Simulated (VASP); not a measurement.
## HfIn$_{4}$SiO$_{6}$: geometry relaxation (part 1 of 5)

System: HfIn$_{4}$SiO$_{6}$ (Cm, 12 atoms in the cell).
Method: Kohn-Sham DFT of a periodic cell, SCAN, VASP PAW PBE potentials, recommended (VASP 6.6.1).

The structure was built on a prototype by a generator; it need not be a known phase. The run did not end well. It belongs to a series of runs on one base structure; here: xc = SCAN.

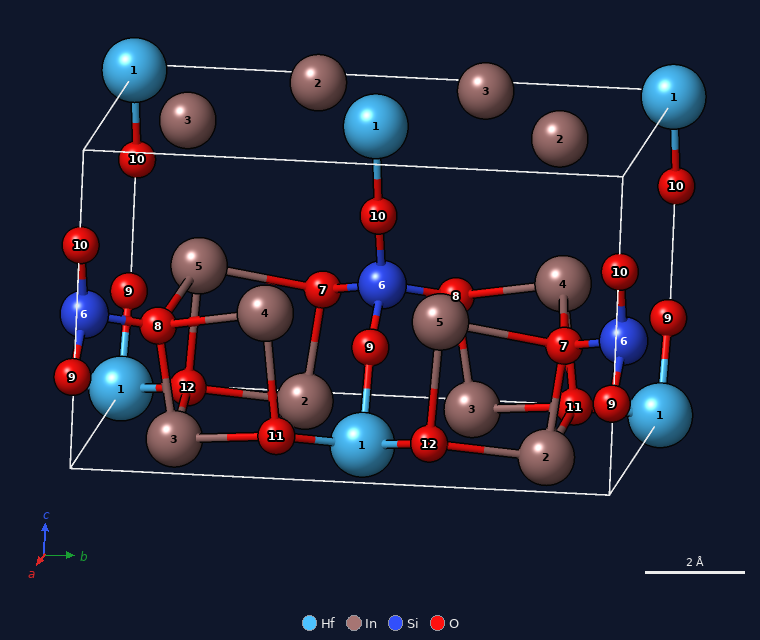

*The input geometry (ball-and-stick view of the cell 2 times as large as that of the calculation, set on its symmetry axes, seen slightly off an axis; atoms are numbered from 1 in the order of the input). An atom can appear more than once, as a periodic image.*

INCAR:
```
PREC     = Accurate       # precision mode
ENCUT    = 600            # plane-wave cutoff, eV
EDIFF    = 1E-7           # SCF threshold, eV
ISMEAR   = -1             # smearing method
SIGMA    = 0.05           # smearing width, eV
LREAL    = F              # projectors in reciprocal space
LASPH    = T              # aspherical terms in the spheres
NELM     = 60             # most SCF steps
ALGO     = Normal         # electronic algorithm
ISIF     = 3              # what is computed and relaxed
LWAVE    = F              # write WAVECAR
LCHARG   = F              # write CHGCAR
METAGGA  = SCAN           # meta-GGA
LMIXTAU  = T            
IBRION   = 2              # ionic algorithm
NSW      = 40             # ionic steps
EDIFFG   = -0.01          # ionic threshold
KPAR     = 4
```

KPOINTS:
```
Automatic mesh
0
Gamma
  5 5 4
```

POSCAR:
```
HfIn4SiO6
1.0
    3.2302300000     -5.5776800000     -0.0247000000
    3.2302300000      5.5776800000     -0.0247000000
   -1.4906800000      0.0000000000      6.3203000000
Hf In Si O
1 4 1 6
Direct
    0.1017800000      0.1017800000      0.0091200000
    0.7922200000      0.4820400000      0.0081800000
    0.4820400000      0.7922200000      0.0081800000
    0.5447200000      0.2198300000      0.4839800000
    0.2198300000      0.5447200000      0.4839800000
    0.8543300000      0.8543300000      0.4452300000
    0.8350000000      0.5882200000      0.3810400000
    0.5882200000      0.8350000000      0.3810400000
    0.0289900000      0.0289900000      0.2950000000
    0.9792000000      0.9792000000      0.6955500000
    0.4285200000      0.1451400000      0.0743500000
    0.1451400000      0.4285200000      0.0743500000
```

Hardware: 4 threads of AMD EPYC (Zen 4), 64 GiB of memory available, shared host.

Launched with:
```bash
cat potpaw_PBE.64/Hf_pv/POTCAR potpaw_PBE.64/In_d/POTCAR potpaw_PBE.64/Si/POTCAR potpaw_PBE.64/O/POTCAR > POTCAR
mpirun -np 4 vasp_std > vasp.out
```

OSZICAR:
```
N       E                     dE             d eps       ncg     rms          rms(c)
DAV:   1     0.122515030771E+04    0.12252E+04   -0.51781E+04  4026   0.224E+03
DAV:   2     0.123391341903E+02   -0.12128E+04   -0.11696E+04  4242   0.613E+02
DAV:   3    -0.278344350317E+03   -0.29068E+03   -0.28080E+03  4861   0.272E+02
DAV:   4    -0.305869556167E+03   -0.27525E+02   -0.27251E+02  5300   0.839E+01
DAV:   5    -0.306767037695E+03   -0.89748E+00   -0.89524E+00  5164   0.147E+01    0.618E+01
DAV:   6    -0.274043330522E+03    0.32724E+02   -0.50048E+01  6076   0.497E+01    0.420E+01
DAV:   7    -0.266092636248E+03    0.79507E+01   -0.94076E+00  4316   0.169E+01    0.218E+01
DAV:   8    -0.273429748572E+03   -0.73371E+01   -0.56820E+00  4327   0.130E+01    0.619E+00
DAV:   9    -0.264907884484E+03    0.85219E+01   -0.52983E+00  4191   0.121E+01    0.491E+00
DAV:  10    -0.266814977625E+03   -0.19071E+01   -0.20160E+00  4226   0.736E+00    0.192E+00
DAV:  11    -0.266454874384E+03    0.36010E+00   -0.30242E-01  4226   0.337E+00    0.172E+00
DAV:  12    -0.266781490130E+03   -0.32662E+00   -0.27967E-01  4201   0.326E+00    0.850E-01
DAV:  13    -0.267060733656E+03   -0.27924E+00   -0.27187E-01  4171   0.326E+00    0.316E-01
DAV:  14    -0.267049787911E+03    0.10946E-01   -0.48752E-02  4352   0.160E+00    0.286E-01
DAV:  15    -0.267055090375E+03   -0.53025E-02   -0.18110E-02  4357   0.916E-01    0.198E-01
DAV:  16    -0.267070139171E+03   -0.15049E-01   -0.62666E-02  4166   0.174E+00    0.793E-02
DAV:  17    -0.267063901695E+03    0.62375E-02   -0.28677E-02  4171   0.113E+00    0.667E-02
DAV:  18    -0.267062943943E+03    0.95775E-03   -0.17452E-03  4844   0.291E-01    0.625E-02
DAV:  19    -0.267063496986E+03   -0.55304E-03   -0.31073E-03  4256   0.429E-01    0.385E-02
DAV:  20    -0.267063519619E+03   -0.22634E-04   -0.16834E-03  4236   0.318E-01    0.206E-02
DAV:  21    -0.267063480705E+03    0.38914E-04   -0.99771E-04  4226   0.243E-01    0.189E-02
DAV:  22    -0.267063361055E+03    0.11965E-03   -0.32563E-04  4316   0.129E-01    0.115E-02
DAV:  23    -0.267063340398E+03    0.20657E-04   -0.35394E-05  4402   0.415E-02    0.646E-03
DAV:  24    -0.267063327569E+03    0.12829E-04   -0.16973E-05  4356   0.279E-02    0.352E-03
DAV:  25    -0.267063306010E+03    0.21559E-04   -0.28637E-05  4251   0.409E-02    0.346E-03
DAV:  26    -0.267063305456E+03    0.55397E-06   -0.11264E-05  4286   0.239E-02    0.169E-03
DAV:  27    -0.267063301442E+03    0.40145E-05   -0.17446E-06  4146   0.914E-03    0.104E-03
DAV:  28    -0.267063297534E+03    0.39073E-05   -0.87999E-07  4087   0.669E-03    0.540E-04
DAV:  29    -0.267063296713E+03    0.82185E-06   -0.36851E-07  3822   0.430E-03    0.322E-04
DAV:  30    -0.267063296489E+03    0.22414E-06   -0.30051E-07  3328   0.411E-03    0.348E-04
DAV:  31    -0.267063295535E+03    0.95387E-06   -0.99041E-08  2885   0.227E-03    0.190E-04
DAV:  32    -0.267063295307E+03    0.22743E-06   -0.23040E-08  2492   0.132E-03    0.114E-04
DAV:  33    -0.267063295459E+03   -0.15143E-06   -0.23296E-08  2393   0.119E-03    0.129E-04
DAV:  34    -0.267063294982E+03    0.47637E-06   -0.78639E-09  2368   0.733E-04    0.590E-05
DAV:  35    -0.267063294963E+03    0.19501E-07   -0.18316E-09  2358   0.441E-04
   1 F= -.26706329E+03 E0= -.26706329E+03  d E =-.267063E+03
       N       E                     dE             d eps       ncg     rms          rms(c)
DAV:   1    -0.272529639566E+03   -0.54663E+01   -0.14100E+02  5114   0.944E+01    0.268E+01
DAV:   2    -0.267404099773E+03    0.51255E+01   -0.18029E+01  5300   0.331E+01    0.733E+00
DAV:   3    -0.267046382207E+03    0.35772E+00   -0.16764E+00  5526   0.110E+01    0.301E+00
DAV:   4    -0.266934815463E+03    0.11157E+00   -0.79086E-01  5214   0.762E+00    0.173E+00
DAV:   5    -0.267048933681E+03   -0.11412E+00   -0.34246E-01  4036   0.425E+00    0.184E+00
DAV:   6    -0.267054573480E+03   -0.56398E-02   -0.22358E-02  5180   0.931E-01    0.166E+00
DAV:   7    -0.267023259525E+03    0.31314E-01   -0.13353E-01  4086   0.256E+00    0.129E+00
DAV:   8    -0.267039067236E+03   -0.15808E-01   -0.20216E-01  4036   0.312E+00    0.529E-01
DAV:   9    -0.267056073256E+03   -0.17006E-01   -0.87339E-02  4046   0.219E+00    0.480E-01
DAV:  10    -0.267054991652E+03    0.10816E-02   -0.36576E-03  4578   0.451E-01    0.403E-01
DAV:  11    -0.267054855996E+03    0.13566E-03   -0.49697E-04  4372   0.143E-01    0.356E-01
DAV:  12    -0.267056073165E+03   -0.12172E-02   -0.37918E-03  4116   0.426E-01    0.198E-01
DAV:  13    -0.267055672509E+03    0.40066E-03   -0.14015E-02  4082   0.777E-01    0.821E-02
DAV:  14    -0.267054739970E+03    0.93254E-03   -0.44605E-03  4066   0.453E-01    0.572E-02
DAV:  15    -0.267054754729E+03   -0.14759E-04   -0.14495E-04  5612   0.596E-02    0.620E-02
DAV:  16    -0.267054783708E+03   -0.28979E-04   -0.18731E-04  5170   0.108E-01    0.617E-02
DAV:  17    -0.267054739976E+03    0.43732E-04   -0.16960E-04  4186   0.941E-02    0.631E-02
DAV:  18    -0.267054652125E+03    0.87851E-04   -0.32587E-04  4194   0.125E-01    0.741E-02
DAV:  19    -0.267054535274E+03    0.11685E-03   -0.31060E-04  4218   0.122E-01    0.957E-02
DAV:  20    -0.267054553743E+03   -0.18469E-04   -0.25698E-04  5030   0.107E-01    0.118E-01
DAV:  21    -0.267054533127E+03    0.20616E-04   -0.50678E-05  4296   0.500E-02    0.122E-01
DAV:  22    -0.267054515041E+03    0.18086E-04   -0.26072E-05  4777   0.364E-02    0.129E-01
DAV:  23    -0.267054483609E+03    0.31431E-04   -0.56110E-05  4159   0.549E-02    0.138E-01
DAV:  24    -0.267054464485E+03    0.19124E-04   -0.43870E-05  4141   0.503E-02    0.136E-01
DAV:  25    -0.267054441232E+03    0.23253E-04   -0.11076E-05  4196   0.238E-02    0.138E-01
DAV:  26    -0.267054434474E+03    0.67582E-05   -0.11953E-06  5082   0.729E-03    0.140E-01
DAV:  27    -0.267054438129E+03   -0.36547E-05   -0.16636E-07  2975   0.297E-03    0.139E-01
DAV:  28    -0.267054437437E+03    0.69172E-06   -0.10580E-07  2796   0.284E-03    0.140E-01
DAV:  29    -0.267054431163E+03    0.62743E-05   -0.61923E-07  3608   0.508E-03    0.142E-01
DAV:  30    -0.267054437400E+03   -0.62370E-05   -0.17217E-07  2864   0.376E-03    0.141E-01
DAV:  31    -0.267054439120E+03   -0.17197E-05   -0.37998E-07  3188   0.407E-03    0.139E-01
DAV:  32    -0.267054452915E+03   -0.13796E-04   -0.92313E-07  4184   0.606E-03    0.136E-01
DAV:  33    -0.267054513721E+03   -0.60805E-04   -0.18596E-05  5876   0.303E-02    0.119E-01
DAV:  34    -0.267054527524E+03   -0.13803E-04   -0.60868E-06  5246   0.136E-02    0.113E-01
DAV:  35    -0.267054572015E+03   -0.44491E-04   -0.77057E-06  5916   0.169E-02    0.103E-01
DAV:  36    -0.267054585306E+03   -0.13291E-04   -0.28851E-06  5120   0.959E-03    0.978E-02
DAV:  37    -0.267054672468E+03   -0.87162E-04   -0.23689E-05  5844   0.362E-02    0.775E-02
DAV:  38    -0.267054843635E+03   -0.17117E-03   -0.90329E-05  6084   0.660E-02    0.403E-02
DAV:  39    -0.267054892670E+03   -0.49035E-04   -0.19958E-05  5048   0.274E-02    0.278E-02
DAV:  40    -0.267054919433E+03   -0.26764E-04   -0.50188E-06  6303   0.142E-02    0.212E-02
DAV:  41    -0.267054934307E+03   -0.14874E-04   -0.90813E-07  4436   0.581E-03    0.184E-02
DAV:  42    -0.267054952296E+03   -0.17988E-04   -0.88597E-07  4309   0.718E-03    0.150E-02
DAV:  43    -0.267054993277E+03   -0.40982E-04   -0.48157E-06  5874   0.155E-02    0.706E-03
DAV:  44    -0.267055017051E+03   -0.23774E-04   -0.25595E-06  5385   0.911E-03    0.310E-03
DAV:  45    -0.267055019385E+03   -0.23338E-05   -0.20817E-07  3116   0.337E-03    0.276E-03
DAV:  46    -0.267055020604E+03   -0.12189E-05   -0.68152E-08  2614   0.228E-03    0.205E-03
DAV:  47    -0.267055023602E+03   -0.29983E-05   -0.66012E-08  2468   0.195E-03    0.143E-03
DAV:  48    -0.267055023603E+03   -0.79672E-09   -0.24729E-08  2413   0.151E-03
   2 F= -.26705502E+03 E0= -.26705498E+03  d E =0.827136E-02
       N       E                     dE             d eps       ncg     rms          rms(c)
DAV:   1    -0.268456777594E+03   -0.14018E+01   -0.37558E+01  5354   0.540E+01    0.133E+01
DAV:   2    -0.267365094948E+03    0.10917E+01   -0.40199E+00  5156   0.149E+01    0.360E+00
DAV:   3    -0.267187479713E+03    0.17762E+00   -0.63928E-01  4919   0.658E+00    0.147E+00
DAV:   4    -0.267170750235E+03    0.16729E-01   -0.33510E-01  4514   0.451E+00    0.937E-01
DAV:   5    -0.267163988966E+03    0.67613E-02   -0.20510E-01  4026   0.329E+00    0.870E-01
DAV:   6    -0.267192276529E+03   -0.28288E-01   -0.64607E-02  4026   0.188E+00    0.680E-01
DAV:   7    -0.267211106312E+03   -0.18830E-01   -0.40990E-02  4086   0.135E+00    0.256E-01
DAV:   8    -0.267196274357E+03    0.14832E-01   -0.76680E-02  4041   0.185E+00    0.935E-02
DAV:   9    -0.267196741218E+03   -0.46686E-03   -0.94624E-03  4302   0.697E-01    0.792E-02
DAV:  10    -0.267196863804E+03   -0.12259E-03   -0.60003E-03  4146   0.499E-01    0.549E-02
DAV:  11    -0.267196942011E+03   -0.78207E-04   -0.80608E-03  4066   0.583E-01    0.535E-02
DAV:  12    -0.267196359527E+03    0.58248E-03   -0.16666E-03  4510   0.266E-01    0.374E-02
DAV:  13    -0.267196444114E+03   -0.84587E-04   -0.79838E-04  4296   0.198E-01    0.177E-02
DAV:  14    -0.267196422100E+03    0.22014E-04   -0.55033E-04  4435   0.156E-01    0.122E-02
DAV:  15    -0.267196378589E+03    0.43511E-04   -0.14461E-04  4320   0.779E-02    0.567E-03
DAV:  16    -0.267196374618E+03    0.39711E-05   -0.31016E-05  4564   0.392E-02    0.356E-03
DAV:  17    -0.267196368659E+03    0.59592E-05   -0.16041E-05  4346   0.284E-02    0.212E-03
DAV:  18    -0.267196367546E+03    0.11129E-05   -0.12359E-05  4246   0.253E-02    0.133E-03
DAV:  19    -0.267196366989E+03    0.55713E-06   -0.24267E-06  4292   0.104E-02    0.928E-04
DAV:  20    -0.267196368118E+03   -0.11293E-05   -0.10071E-06  4093   0.703E-03    0.519E-04
DAV:  21    -0.267196368709E+03   -0.59035E-06   -0.76202E-07  4012   0.591E-03    0.411E-04
DAV:  22    -0.267196368684E+03    0.24260E-07   -0.13509E-07  3014   0.263E-03
   3 F= -.26719637E+03 E0= -.26719635E+03  d E =-.133074E+00
       N       E                     dE             d eps       ncg     rms          rms(c)
DAV:   1    -0.267409504183E+03   -0.21314E+00   -0.15098E+01  4058   0.260E+01    0.507E+00
DAV:   2    -0.267234045108E+03    0.17546E+00   -0.96807E-01  4591   0.680E+00    0.183E+00
DAV:   3    -0.267216300656E+03    0.17744E-01   -0.21582E-01  4378   0.356E+00    0.893E-01
DAV:   4    -0.267207428207E+03    0.88724E-02   -0.16226E-01  4320   0.287E+00    0.399E-01
DAV:   5    -0.267224442474E+03   -0.17014E-01   -0.15493E-01  4041   0.264E+00    0.414E-01
DAV:   6    -0.267214414603E+03    0.10028E-01   -0.22252E-02  4390   0.990E-01    0.323E-01
DAV:   7    -0.267213321908E+03    0.10927E-02   -0.10322E-02  4284   0.809E-01    0.147E-01
DAV:   8    -0.267213752493E+03   -0.43059E-03   -0.12658E-02  4173   0.819E-01    0.502E-02
DAV:   9    -0.267212743760E+03    0.10087E-02   -0.16930E-02  4046   0.917E-01    0.448E-02
DAV:  10    -0.267212041764E+03    0.70200E-03   -0.14806E-03  4692   0.247E-01    0.317E-02
DAV:  11    -0.267211931278E+03    0.11049E-03   -0.37114E-04  4481   0.145E-01    0.209E-02
DAV:  12    -0.267211883024E+03    0.48254E-04   -0.61361E-04  4395   0.156E-01    0.993E-03
DAV:  13    -0.267211862195E+03    0.20829E-04   -0.37544E-04  4091   0.135E-01    0.753E-03
DAV:  14    -0.267211846833E+03    0.15362E-04   -0.10013E-04  4226   0.665E-02    0.466E-03
DAV:  15    -0.267211850112E+03   -0.32789E-05   -0.68314E-05  4196   0.571E-02    0.362E-03
DAV:  16    -0.267211841222E+03    0.88906E-05   -0.34252E-05  4536   0.416E-02    0.269E-03
DAV:  17    -0.267211844124E+03   -0.29026E-05   -0.12962E-05  4236   0.252E-02    0.153E-03
DAV:  18    -0.267211844079E+03    0.45313E-07   -0.17084E-06  4306   0.879E-03    0.161E-03
DAV:  19    -0.267211843741E+03    0.33769E-06   -0.49389E-08  3012   0.151E-03    0.176E-03
DAV:  20    -0.267211846612E+03   -0.28706E-05   -0.72115E-07  3914   0.555E-03    0.128E-03
DAV:  21    -0.267211851141E+03   -0.45288E-05   -0.33687E-07  3236   0.441E-03    0.807E-04
DAV:  22    -0.267211850508E+03    0.63280E-06   -0.68039E-08  2649   0.251E-03    0.707E-04
DAV:  23    -0.267211850592E+03   -0.83739E-07   -0.23587E-08  2348   0.163E-03
   4 F= -.26721185E+03 E0= -.26721182E+03  d E =-.154819E-01
       N       E                     dE             d eps       ncg     rms          rms(c)
DAV:   1    -0.267234959862E+03   -0.23109E-01   -0.15466E+00  4071   0.843E+00    0.164E+00
DAV:   2    -0.267219087789E+03    0.15872E-01   -0.95601E-02  4575   0.215E+00    0.590E-01
DAV:   3    -0.267216958247E+03    0.21295E-02   -0.25212E-02  4200   0.122E+00    0.281E-01
DAV:   4    -0.267219661963E+03   -0.27037E-02   -0.36566E-02  4290   0.131E+00    0.134E-01
DAV:   5    -0.267219791300E+03   -0.12934E-03   -0.43710E-02  4026   0.132E+00    0.143E-01
DAV:   6    -0.267216975432E+03    0.28159E-02   -0.47653E-03  4266   0.423E-01    0.110E-01
DAV:   7    -0.267216927724E+03    0.47708E-04   -0.79995E-04  4680   0.218E-01    0.721E-02
DAV:   8    -0.267216762292E+03    0.16543E-03   -0.17926E-03  4056   0.276E-01    0.198E-02
DAV:   9    -0.267216543757E+03    0.21853E-03   -0.24556E-03  4244   0.343E-01    0.199E-02
DAV:  10    -0.267216405010E+03    0.13875E-03   -0.39627E-04  4314   0.131E-01    0.128E-02
DAV:  11    -0.267216395797E+03    0.92133E-05   -0.43319E-05  4666   0.407E-02    0.978E-03
DAV:  12    -0.267216394594E+03    0.12030E-05   -0.39342E-05  4560   0.434E-02    0.631E-03
DAV:  13    -0.267216380052E+03    0.14542E-04   -0.63097E-05  4076   0.587E-02    0.541E-03
DAV:  14    -0.267216370017E+03    0.10035E-04   -0.25578E-05  4360   0.364E-02    0.389E-03
DAV:  15    -0.267216366678E+03    0.33384E-05   -0.85983E-06  4424   0.198E-02    0.176E-03
DAV:  16    -0.267216366101E+03    0.57705E-06   -0.22648E-06  4342   0.103E-02    0.123E-03
DAV:  17    -0.267216364079E+03    0.20224E-05   -0.17690E-06  4022   0.902E-03    0.595E-04
DAV:  18    -0.267216363955E+03    0.12351E-06   -0.13690E-06  3892   0.837E-03    0.551E-04
DAV:  19    -0.267216363476E+03    0.47913E-06   -0.80564E-08  2954   0.201E-03    0.500E-04
DAV:  20    -0.267216363228E+03    0.24834E-06   -0.81700E-09  2388   0.803E-04    0.460E-04
DAV:  21    -0.267216362048E+03    0.11799E-05   -0.33614E-08  2343   0.147E-03    0.223E-04
DAV:  22    -0.267216361148E+03    0.89999E-06   -0.24648E-08  2247   0.143E-03    0.155E-04
DAV:  23    -0.267216360995E+03    0.15294E-06   -0.79478E-09  2198   0.872E-04    0.165E-04
DAV:  24    -0.267216361021E+03   -0.25564E-07   -0.22756E-09  2173   0.508E-04
   5 F= -.26721636E+03 E0= -.26721633E+03  d E =-.199923E-01
       N       E                     dE             d eps       ncg     rms          rms(c)
DAV:   1    -0.267310756148E+03   -0.94395E-01   -0.63165E+00  4026   0.157E+01    0.198E+00
DAV:   2    -0.267246001313E+03    0.64755E-01   -0.36448E-01  4452   0.443E+00    0.101E+00
DAV:   3    -0.267237586247E+03    0.84151E-02   -0.97654E-02  4652   0.230E+00    0.594E-01
DAV:   4    -0.267237357627E+03    0.22862E-03   -0.94247E-02  4039   0.219E+00    0.227E-01
DAV:   5    -0.267238518192E+03   -0.11606E-02   -0.92555E-02  4026   0.200E+00    0.221E-01
DAV:   6    -0.267233546421E+03    0.49718E-02   -0.20688E-02  4216   0.917E-01    0.171E-01
DAV:   7    -0.267234161656E+03   -0.61523E-03   -0.52146E-03  4327   0.561E-01    0.854E-02
DAV:   8    -0.267234438468E+03   -0.27681E-03   -0.74122E-03  4345   0.637E-01    0.453E-02
DAV:   9    -0.267234155304E+03    0.28316E-03   -0.65634E-03  4056   0.580E-01    0.302E-02
DAV:  10    -0.267233712051E+03    0.44325E-03   -0.26475E-03  4076   0.349E-01    0.201E-02
DAV:  11    -0.267233742160E+03   -0.30109E-04   -0.56063E-04  4388   0.172E-01    0.100E-02
DAV:  12    -0.267233692768E+03    0.49392E-04   -0.56472E-04  4126   0.174E-01    0.465E-03
DAV:  13    -0.267233663111E+03    0.29657E-04   -0.18888E-04  4142   0.912E-02    0.336E-03
DAV:  14    -0.267233658816E+03    0.42948E-05   -0.20735E-05  4655   0.284E-02    0.196E-03
DAV:  15    -0.267233660682E+03   -0.18655E-05   -0.28734E-06  4212   0.132E-02    0.172E-03
DAV:  16    -0.267233660611E+03    0.70624E-07   -0.25691E-06  4092   0.115E-02    0.957E-04
DAV:  17    -0.267233661453E+03   -0.84208E-06   -0.25051E-06  4052   0.116E-02    0.555E-04
DAV:  18    -0.267233661454E+03   -0.13079E-08   -0.11903E-06  4032   0.791E-03    0.445E-04
DAV:  19    -0.267233661711E+03   -0.25661E-06   -0.10106E-07  2916   0.237E-03    0.258E-04
DAV:  20    -0.267233662178E+03   -0.46730E-06   -0.24323E-08  2473   0.132E-03    0.170E-04
DAV:  21    -0.267233662703E+03   -0.52455E-06   -0.16033E-08  2393   0.118E-03    0.860E-05
DAV:  22    -0.267233662705E+03   -0.19063E-08   -0.15817E-08  2338   0.115E-03
   6 F= -.26723366E+03 E0= -.26723363E+03  d E =-.173017E-01
       N       E                     dE             d eps       ncg     rms          rms(c)
DAV:   1    -0.267267621622E+03   -0.33959E-01   -0.24917E+00  4042   0.991E+00    0.124E+00
DAV:   2    -0.267242541233E+03    0.25080E-01   -0.14284E-01  4388   0.281E+00    0.628E-01
DAV:   3    -0.267239209559E+03    0.33317E-02   -0.40820E-02  4656   0.148E+00    0.370E-01
```

Timing: the SCAN cell relaxation behind this (12 atoms in its input) was stopped at its time limit after 2.2 h of wall time on 4 MPI ranks of AMD EPYC 9R14 (Zen 4). The machine was shared with other jobs.
